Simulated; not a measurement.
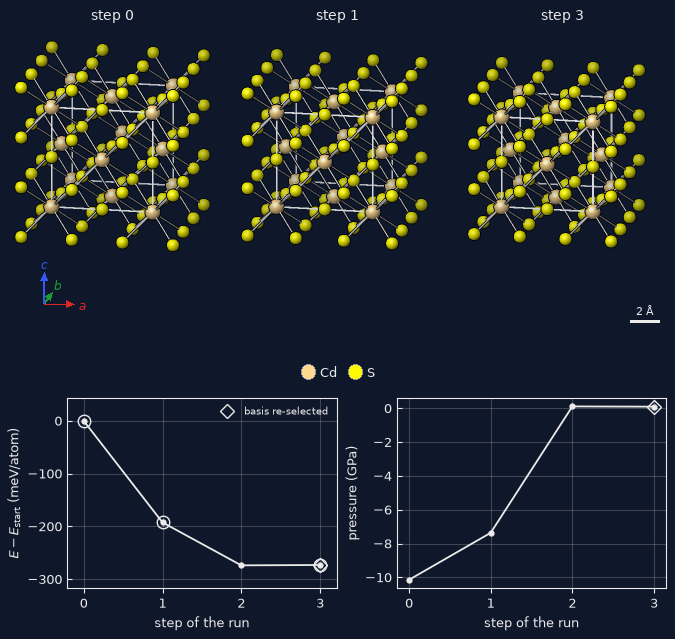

Frames of a relaxation of crystalline CdS3 (a generated structure, set up in Fm-3m) (coarse preliminary run), marked on the history of the run. The picture is a ball-and-stick view of the conventional cell (4 times the calculation's cell), seen slightly off an axis. Lengths and directions refer to the drawn axes.

The calculation used DFT PBE, scalar-relativistic, plane waves, PAW. Set-up: plane-wave cutoff 420 eV; k-point mesh 4 × 4 × 4; occupations gaussian; smearing width 0.1 eV; no spin polarisation; cell and atoms relaxed; force threshold 0.04 eV/Å; at most 70 steps.

### Describe the path.

After 2 accepted moves (3 points after the start) the energy has fallen by 273 meV per atom. All forces vanish by symmetry, so only the cell relaxes. The pressure goes from −10.14 to 0.10 GPa. At 1 point the geometry stayed and the basis and grid were re-selected for the new cell (energy shift of 0.7 meV per atom at most each time). The atoms keep their places relative to the cell (all moves are under 0.005 Å). The drawn cell changes as follows: a = b = c 7.307 → 6.595 Å (−9.7 %); the volume changes by −26.5 %. Some distances before and after: Cd–S 3.164 → 2.856 Å, S–S 3.164 → 2.856 Å. The space group stays Fm-3m (No. 225). Energy changes below include the shifts from bases selected anew. From step 0 to 1: volume −13.9 %, energy −192 meV per atom. From step 1 to 3: volume −14.6 %, energy −80.7 meV per atom.

Run time: the PBE cell relaxation behind this (4 atoms in its input) took 10 s (wall time) on one thread of Arm Neoverse N1, with a peak memory of 0.33 GiB. Command: `dft run input.yaml --threads 1 --pin off --max-ram 2560MiB --backend cpu --events-out ev --progress --plain --runs-dir out`. The host was shared, so the time is rough. The program was a development build.
